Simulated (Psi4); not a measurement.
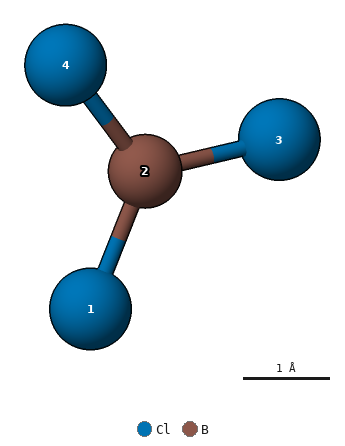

The structure (ball-and-stick view, seen at a tilt; atoms are numbered from 1 in the order of the input). Bond lengths as drawn: B–Cl 1.74 Å.

**Polarizability calculation of BCl3**

- system: BCl3, SMILES ClB(Cl)Cl
- method: BP86/def2-SVP, RKS (Psi4 1.11)

The geometry comes from this level: PBE0-D4/def2-TZVP.

Input (calc.py):
```python
import psi4

psi4.set_memory('1600 MB')
psi4.set_num_threads(1)
psi4.core.set_output_file('run.log', False)

molecule = psi4.geometry("""
0 1
Cl    -0.257920     0.516440     1.638340
B      0.000000     0.000000    -0.000010
Cl     0.942010    -1.423060    -0.324000
Cl    -0.684100     0.906610    -1.314320
symmetry c1
""")

psi4.set_options(dict(puream=True, scf_type='pk', dft_radial_points=99, dft_spherical_points=590))

energy_value, wavefunction = psi4.properties("bp86/def2-SVP", properties=['dipole_polarizabilities'], return_wfn=True)
print('E =', round(energy_value, 9))
```

Run on 1 thread of AMD EPYC (Zen 5), 16 GiB of memory available, shared host.

Launched with:
```bash
python calc.py
```

What the program printed:
```
=> Loading Basis Set <=

    Name: DEF2-SVP
    Role: ORBITAL
    Keyword: BASIS

         ---------------------------------------------------------
                                   SCF
                              RKS Reference
                        1 Threads,   1525 MiB Core
         ---------------------------------------------------------

  ==> Geometry <==

    Molecular point group: c1
    Full point group: C1

    Geometry (in Angstrom), charge = 0, multiplicity = 1:

       Center              X                  Y                   Z               Mass
    ------------   -----------------  -----------------  -----------------  -----------------
         CL          -0.257916983256     0.516443016744     1.638334916278    34.968852682000
         B            0.000003016744     0.000003016744    -0.000015083722    11.009305360000
         CL           0.942013016744    -1.423056983256    -0.324005083722    34.968852682000
         CL          -0.684096983256     0.906613016744    -1.314325083722    34.968852682000

  Running in c1 symmetry.

  Rotational constants: A =      0.10651  B =      0.10651  C =      0.05325 [cm^-1]
  Rotational constants: A =   3193.14334  B =   3193.02928  C =   1596.54315 [MHz]
  Nuclear repulsion =  230.173161754506793

  Charge       = 0
  Multiplicity = 1
  Electrons    = 56
  Nalpha       = 28
  Nbeta        = 28

  ==> Algorithm <==

  SCF Algorithm Type is PK.
  DIIS enabled.
  MOM disabled.
  Fractional occupation disabled.
  Guess Type is SAD.
  Energy threshold   = 1.00e-06
  Density threshold  = 1.00e-06
  Integral threshold = 1.00e-12

  ==> Primary Basis <==

  Basis Set: DEF2-SVP
    Blend: DEF2-SVP
    Number of shells: 30
    Number of basis functions: 68
    Number of Cartesian functions: 72
    Spherical Harmonics?: true
    Max angular momentum: 2

  ==> DFT Potential <==

   => LibXC <=

    Version 7.1.2

   => Composite Functional: BP86 <=

    BP86 GGA Exchange-Correlation Functional

    Deriv               =              1
    GGA                 =           TRUE
    Meta                =          FALSE

    Exchange Hybrid     =          FALSE
    MP2 Hybrid          =          FALSE

   => Exchange Functionals <=

    1.0000     XC_GGA_X_B88

   => Correlation Functionals <=

    1.0000     XC_GGA_C_P86

   => LibXC Density Thresholds  <==

    XC_GGA_C_P86:  1.00E-15
    XC_GGA_X_B88:  1.00E-15

   => Molecular Quadrature <=

    Radial Scheme          =       TREUTLER
    Pruning Scheme         =           NONE
    Nuclear Scheme         =       TREUTLER

    Blocking Scheme        =         OCTREE
    BS radius alpha        =              1
    Pruning alpha          =              1
    Radial Points          =             99
    Spherical Points       =            590
    Total Points           =         216354
    Total Blocks           =           1681
    Max Points             =            256
    Max Functions          =             62
    Weights Tolerance      =       1.00E-15

  ==> Integral Setup <==

  Using in-core PK algorithm.
   Calculation information:
      Number of atoms:                   4
      Number of AO shells:              30
      Number of primitives:             66
      Number of atomic orbitals:        72
      Number of basis functions:        68

      Integral cutoff                 1.00e-12
      Number of threads:                 1

  Performing in-core PK
  Using 5506062 doubles for integral storage.
  We computed 91936 shell quartets total.
  Whereas there are 108345 unique shell quartets.

  ==> DiskJK: Disk-Based J/K Matrices <==

    J tasked:                  Yes
    K tasked:                   No
    wK tasked:                  No
    Memory [MiB]:              815
    Schwarz Cutoff:          1E-12

  Cached 100.0% of DFT collocation blocks in 0.321 [GiB].

  Minimum eigenvalue in the overlap matrix is 1.7424871439E-02.
  Reciprocal condition number of the overlap matrix is 4.7712217704E-03.
    Using symmetric orthogonalization.

  ==> Pre-Iterations <==

  SCF Guess: Superposition of Atomic Densities via on-the-fly atomic UHF (no occupation information).

   -------------------------
    Irrep   Nso     Nmo
   -------------------------
     A         68      68
   -------------------------
    Total      68      68
   -------------------------

  ==> Iterations <==

                        Total Energy        Delta E     RMS |[F,P]|

   @RKS iter SAD: -1405.30318349169033   -1.40530e+03   0.00000e+00
   @RKS iter   1: -1405.17560607434416    1.27577e-01   5.40553e-03 ADIIS/DIIS
   @RKS iter   2: -1405.13073464502577    4.48714e-02   6.59527e-03 ADIIS/DIIS
   @RKS iter   3: -1405.24045046398237   -1.09716e-01   1.92798e-03 ADIIS/DIIS
   @RKS iter   4: -1405.24931618084383   -8.86572e-03   1.41149e-04 ADIIS/DIIS
   @RKS iter   5: -1405.24937147923242   -5.52984e-05   2.69398e-05 DIIS
   @RKS iter   6: -1405.24937338044765   -1.90122e-06   3.58883e-07 DIIS
   @RKS iter   7: -1405.24937338077780   -3.30147e-10   4.96631e-08 DIIS
  Energy and wave function converged.

  ==> Post-Iterations <==

   Electrons on quadrature grid:
      Ntotal   =   56.0000003333 ; deviation = 3.333e-07

    Orbital Energies [Eh]
    ---------------------

    Doubly Occupied:

       1A   -100.722534     2A   -100.722533     3A   -100.722457
       4A     -9.207985     5A     -9.207983     6A     -9.207927
       7A     -7.035772     8A     -7.035770     9A     -7.035732
      10A     -7.029882    11A     -7.029861    12A     -7.029859
      13A     -7.027417    14A     -7.027415    15A     -7.027409
      16A     -6.660044    17A     -0.818945    18A     -0.772151
      19A     -0.772147    20A     -0.477896    21A     -0.414272
      22A     -0.414270    23A     -0.370187    24A     -0.311006
      25A     -0.311004    26A     -0.306934    27A     -0.306932
      28A     -0.276789

    Virtual:

      29A     -0.083560    30A      0.032292    31A      0.109130
      32A      0.110672    33A      0.110680    34A      0.201996
      35A      0.202000    36A      0.258503    37A      0.530896
      38A      0.530898    39A      0.534201    40A      0.534205
      41A      0.543275    42A      0.612364    43A      0.612369
      44A      0.656004    45A      0.681362    46A      0.684658
      47A      0.684660    48A      0.690015    49A      0.690018
      50A      0.691207    51A      0.714610    52A      0.728837
      53A      0.814873    54A      0.814875    55A      0.825328
      56A      0.825334    57A      0.940479    58A      0.996046
      59A      1.002900    60A      1.002910    61A      1.079048
      62A      1.253676    63A      1.253688    64A      1.314573
      65A      1.314580    66A      1.439703    67A      1.598252
      68A      1.598261

    Final Occupation by Irrep:
              A
    DOCC [    28 ]
    NA   [    28 ]
    NB   [    28 ]

  @RKS Final Energy: -1405.24937338077780

   => Energetics <=

    Nuclear Repulsion Energy =            230.1731617545067934
    One-Electron Energy =               -2397.1675243319050423
    Two-Electron Energy =                 850.7085146858637472
    DFT Exchange-Correlation Energy =     -88.9635254892435086
    Empirical Dispersion Energy =           0.0000000000000000
    VV10 Nonlocal Energy =                  0.0000000000000000
    Total Energy =                      -1405.2493733807777971

Computation Completed

Properties will be evaluated at   0.000000,   0.000000,   0.000000 [a0]

Properties computed using the BP86 density matrix

 Multipole Moments:

 ------------------------------------------------------------------------------------
     Multipole            Electronic (a.u.)      Nuclear  (a.u.)        Total (a.u.)
 ------------------------------------------------------------------------------------

 L = 1.  Multiply by 2.5417464519 to convert [e a0] to [Debye]
 Dipole X            :         -0.0000241           -0.0000020           -0.0000261
 Dipole Y            :          0.0000403           -0.0000020            0.0000383
 Dipole Z            :         -0.0000614            0.0000100           -0.0000513
 Magnitude           :                                                    0.0000692

 ------------------------------------------------------------------------------------

         ---------------------------------------------------------
                       CPSCF Linear Response Solver
         ---------------------------------------------------------

   ==> Requested Responses <==

    Dipole polarizabilities

   ==> Coupled-Perturbed RKS Solver <==

    Maxiter             =         100
    Convergence         =   1.000E-06
    Number of equations =           3
   -----------------------------------------------------
     Iter   Residual RMS      Max RMS  Remain  Time [s]
   -----------------------------------------------------
    Guess      3.063e+00    3.125e+00       3         0
        1      9.575e-01    1.056e+00       3         1
        2      2.338e-01    2.457e-01       3         1
        3      3.948e-02    4.177e-02       3         2
        4      8.234e-03    9.923e-03       3         3
        5      1.098e-03    1.368e-03       3         3
        6      1.854e-04    2.400e-04       3         4
        7      3.852e-05    4.817e-05       3         4
        8      7.629e-06    9.688e-06       3         5
        9      1.689e-06    2.712e-06       2         6
       10      3.865e-07    2.198e-07       0         6
   -----------------------------------------------------

    Solver has converged.

   ==> Response Properties <==

    => Dipole polarizabilities <=

              X          Y          Z
    ----- ---------- ---------- ----------
      X     30.34494   -9.69421    0.79330
      Y     -9.69421   38.17760    0.53519
      Z      0.79330    0.53519   44.67205

	total time  =          9 seconds =       0.15 minutes
```

Standard output:
```
E = -1405.249373381
```

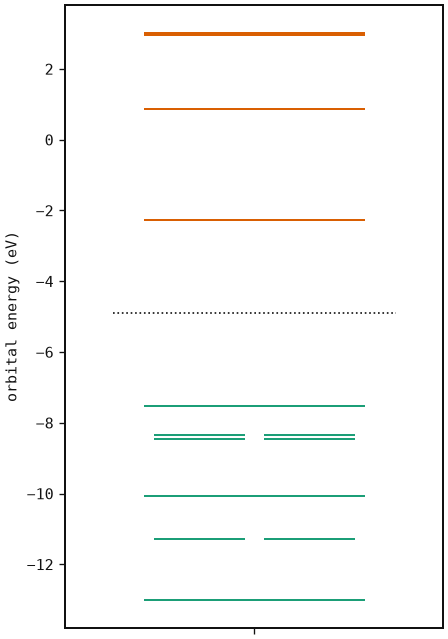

Orbital energies near the frontier; the dotted line parts filled from empty levels, and levels within 0.02 eV of each other stand side by side. Highest filled −7.53 eV, lowest empty −2.27 eV, 5.26 eV apart.

Key numbers:

```csv
quantity,value
outcome,converged
total energy,−1405.249373 hartree
basis functions,68
HOMO,−7.53 eV
LUMO,−2.27 eV
dipole moment,0.00 D
wall time,11 s
peak memory,0.58 GiB
```
